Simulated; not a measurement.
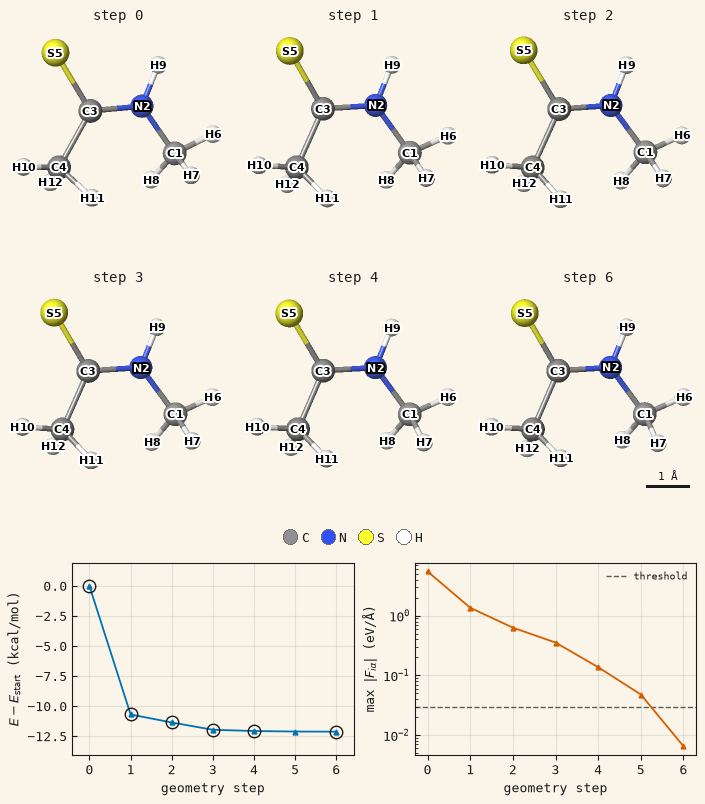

Frames of a relaxation of C3H7NS (coarse preliminary run), marked on the history of the run. The picture is a ball-and-stick view, seen at a tilt.

The start comes from a force field.

Theory: RKS PBE-D4/def2-SVP. (force threshold 0.03 eV/Å; at most 200 steps)

**What happens along the run?**

The atom that moves furthest after the best rigid fit is H12 (0.19 Å). Largest moves by element: H 0.19 Å, C 0.09 Å, S 0.06 Å, N 0.04 Å. Among the contacts that change: C4–H10 1.018 → 1.102 Å, C1–H8 1.029 → 1.111 Å, C1–H6 1.137 → 1.106 Å, N2–H9 1.049 → 1.024 Å. Bond angles that change, for instance: C3–C4–H11 104.2° → 111.4°, N2–C3–C4 122.7° → 116.0°, H6–C1–H8 113.8° → 107.7°. The energy falls by 12.1 kcal/mol in 6 geometry steps. The largest force component goes from 5.5 to 0.0065 eV/Å. From step 0 to 1: C3 moves most (0.09 Å), energy −10.7 kcal/mol. From step 1 to 2: C3 moves most (0.10 Å), energy −0.67 kcal/mol. From step 2 to 3: C3 moves most (0.06 Å), energy −0.61 kcal/mol. From step 3 to 4: H7 moves most (0.08 Å), energy −0.10 kcal/mol. From step 4 to 6: H atoms move most (0.05 Å), energy −0.05 kcal/mol.

```csv
step,"E − E(0), kcal/mol","largest force component, eV/Å"
0,0.00,5.4999
1,-10.68,1.3576
2,-11.34,0.6315
3,-11.95,0.3557
4,-12.05,0.1376
5,-12.10,0.0480
6,-12.11,0.0065
```

Time and hardware: the run behind this (12 atoms in its input) needed 9.5 s (wall time) on 4 threads of Arm Neoverse V1. Command: `dft run in.yaml --threads 4 --pin off --events-out ev --progress --plain --max-ram 10444MiB`. The host was shared, and the program was a development build.
